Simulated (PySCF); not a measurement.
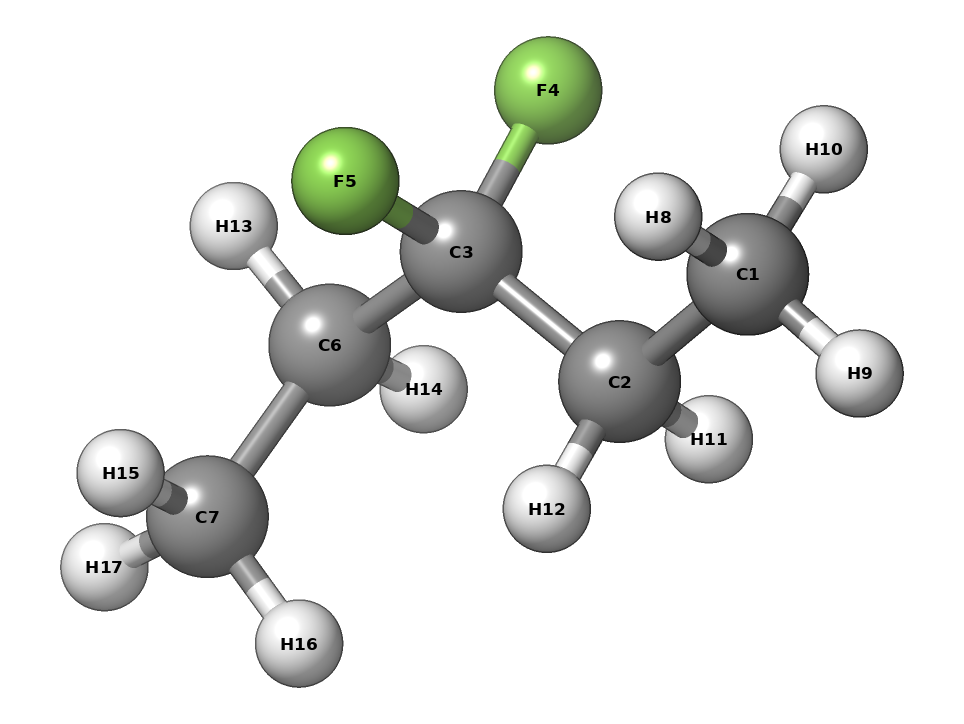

Numbered structure. The geometry was computed by an optimisation with PBE0-D3(BJ)/def2-SVP. No frequency run is at hand to confirm it as a minimum.

Estimate the angles C1–C2–C3, C1–C2–H12, C2–C1–H8, C2–C1–H9, C3–C2–H11, C3–C6–C7, C3–C6–H13, F5–C3–C6, C6–C7–H15, C6–C7–H17, C7–C6–H13, C7–C6–H14.

```tsv
angle	degrees
C1–C2–C3	112.9
C1–C2–H12	110.6
C2–C1–H8	110.7
C2–C1–H9	110.9
C3–C2–H11	107.5
C3–C6–C7	114.5
C3–C6–H13	105.7
F5–C3–C6	108.6
C6–C7–H15	110.7
C6–C7–H17	110.7
C7–C6–H13	110.5
C7–C6–H14	111.3
```

The PBE0-D3(BJ)/def2-SVP geometry optimisation behind this (17 atoms in its input) took 58 s on one thread (processor not recorded).
